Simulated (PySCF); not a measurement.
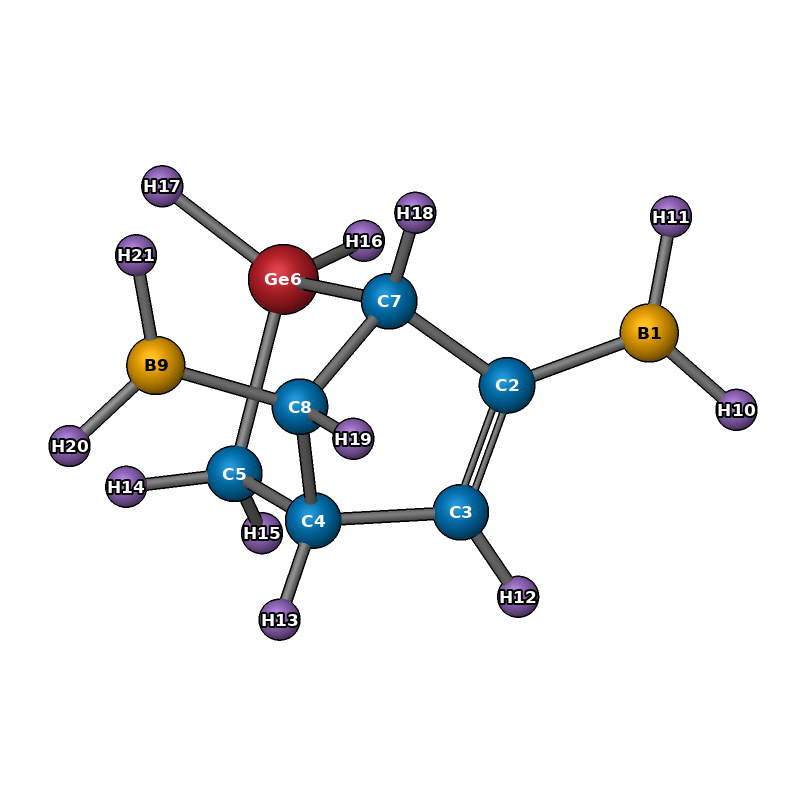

The questions are on Hirshfeld charges. Computed geometry: GFN2-xTB optimisation. No frequency run is at hand to confirm it as a minimum. Method: PBE0/pcSseg-1, gas phase (PySCF 2.14.0).

List the Hirshfeld charges.

| atom | value (e) |
| --- | --- |
| B1 | 0.12 |
| C2 | −0.08 |
| C3 | −0.01 |
| C4 | −0.03 |
| C5 | −0.15 |
| Ge6 | 0.32 |
| C7 | −0.10 |
| C8 | −0.10 |
| B9 | 0.16 |
| H10 | −0.06 |
| H11 | −0.06 |
| H12 | 0.06 |
| H13 | 0.04 |
| H14 | 0.04 |
| H15 | 0.03 |
| H16 | −0.07 |
| H17 | −0.07 |
| H18 | 0.04 |
| H19 | 0.05 |
| H20 | −0.06 |
| H21 | −0.06 |

The geometry is semi-empirical. Around B, Ge such bond lengths and angles can be off by a tenth of an ångström or more and by several degrees, and values that hang on the shape move with them.

Time and hardware: the PBE0/pcSseg-1 NMR shielding run behind this (21 atoms in its input) took 1.9 min (wall time) on one thread of Arm Neoverse N1, with a peak memory of 1 GiB. The host was shared with other jobs, which can slow a run.
